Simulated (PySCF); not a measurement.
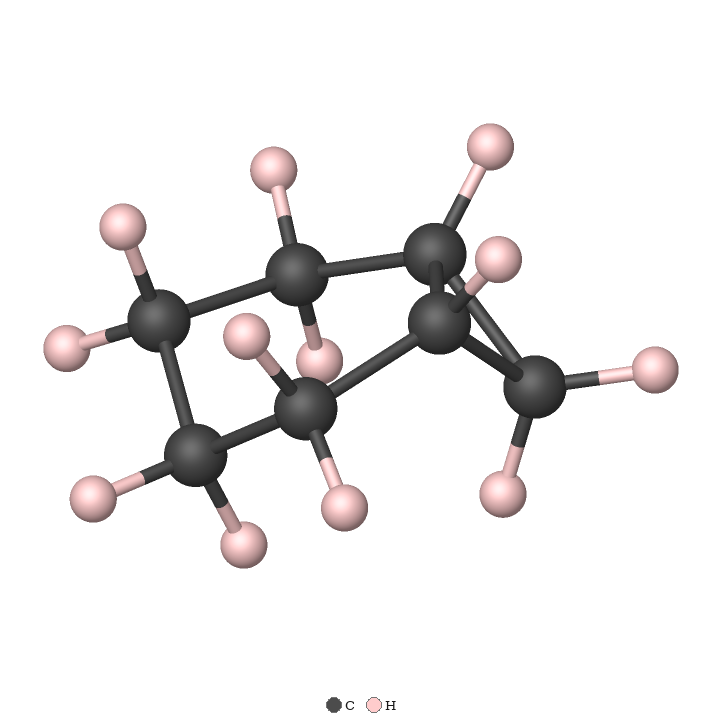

The picture comes from a calculation with PySCF.

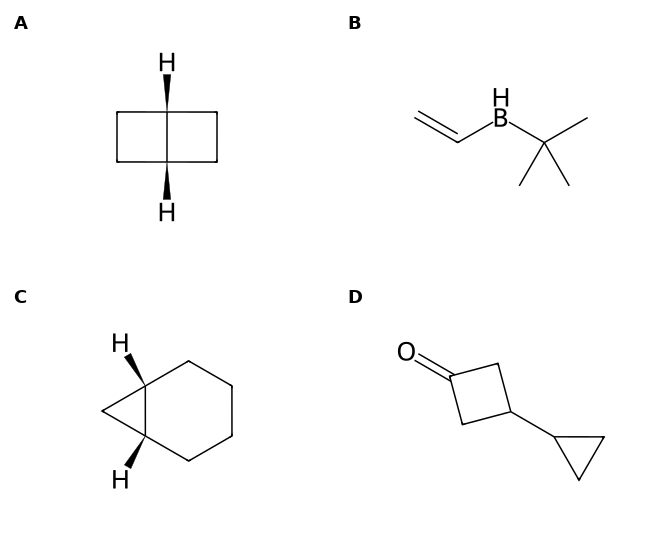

**The first picture shows one of the molecules drawn in the second. Which?**

C, `C1CC[C@H]2C[C@H]2C1`.

Timing: 4 timed runs behind this (inputs of 16 to 20 atoms) took 33 to 75 s of wall time each, on one thread (processor not recorded).
